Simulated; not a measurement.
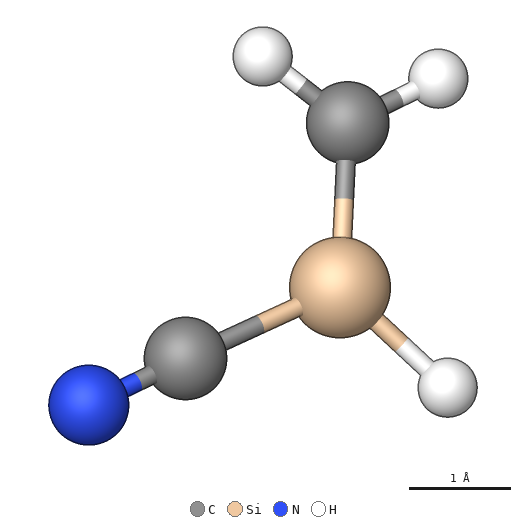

A ball-and-stick model of a molecule.

Description:

The molecule is C2H3NSi. This geometry has Cs symmetry. All atoms lie on one plane. Coordination: 1 C trigonal planar; 1 Si trigonal planar; 1 C linear.

The parts below concern this one geometry. Atoms keep their numbers from picture to picture. The geometry was computed by an optimisation with PBE0-D4/def2-TZVP. No frequency run is at hand to confirm it as a minimum.

Shape

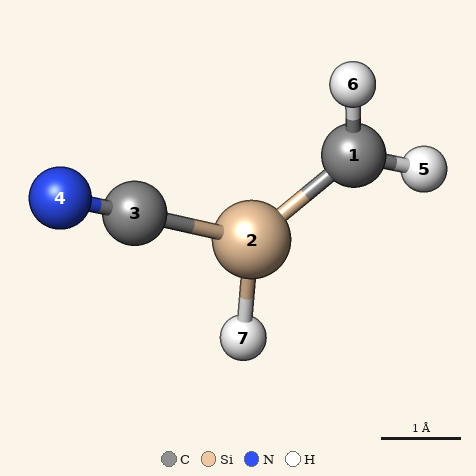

The atoms are numbered. No frequency run is at hand to confirm it as a minimum.

Give the bond lengths.

```json
{"bond": "C1–Si2", "length (Å)": "1.693"}
{"bond": "C1–H5", "length (Å)": "1.083"}
{"bond": "C1–H6", "length (Å)": "1.083"}
{"bond": "Si2–C3", "length (Å)": "1.825"}
{"bond": "Si2–H7", "length (Å)": "1.470"}
{"bond": "C3–N4", "length (Å)": "1.153"}
```

Dipole moment

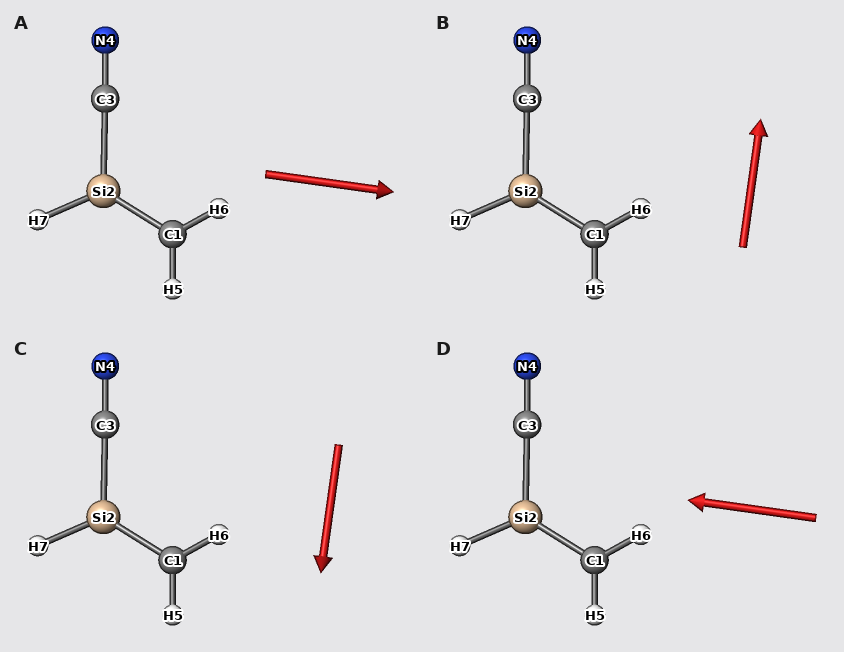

The same molecule four times, each with an arrow. No frequency run is at hand to confirm it as a minimum. Properties computed with RKS PBE0-D4/def2-TZVP.

Which arrow points along the dipole moment, from the negative to the positive end?

Answer. C. The dipole moment is 3.12 D; it points from the side of N4 to the side of H5 (the outermost atoms at the two ends).

Electronic properties

No frequency run is at hand to confirm it as a minimum. Method: RKS PBE-D4/def2-TZVPP.

Give the dispersion correction at this level.

Answer. −13.3 kJ/mol.

Charges

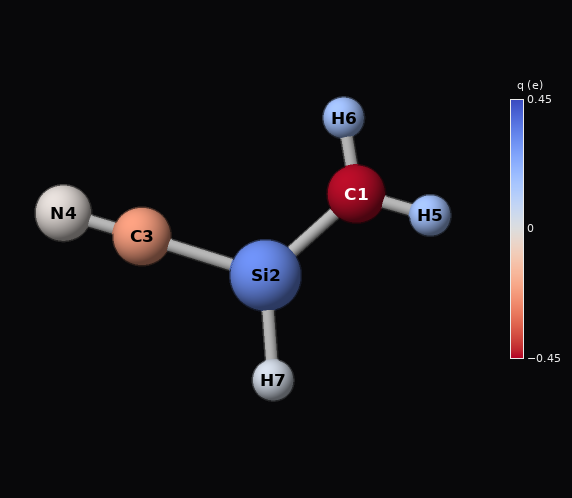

Atoms are coloured by their Mulliken charges. No frequency run is at hand to confirm it as a minimum. Properties computed with RKS PBE0-D4/def2-TZVP.

Which atom carries the highest charge (most positive or least negative)?

Answer. Si2 (0.31 e).

And the lowest?

Answer. C1 (−0.44 e).

List the Mulliken charges.

```tsv
atom	value (e)
C1	−0.44
Si2	0.31
C3	−0.22
N4	−0.02
H5	0.16
H6	0.17
H7	0.03
```

Mulliken values depend strongly on the basis set and can even reverse the polarity of a bond.

Wall-clock times with 7 atoms in the input: PBE-D4/def2-TZVPP, 0.95 s; PBE0-D4/def2-TZVP, 8.5 s. They ran on 2 threads of Intel Xeon 6975P-C. Launch command: `dft run in.yaml --threads 2 --pin off --events-out ev --progress --plain --max-ram 4352MiB`. Each time covers all that its run computed. The hosts were shared with other jobs. The program was a development build.
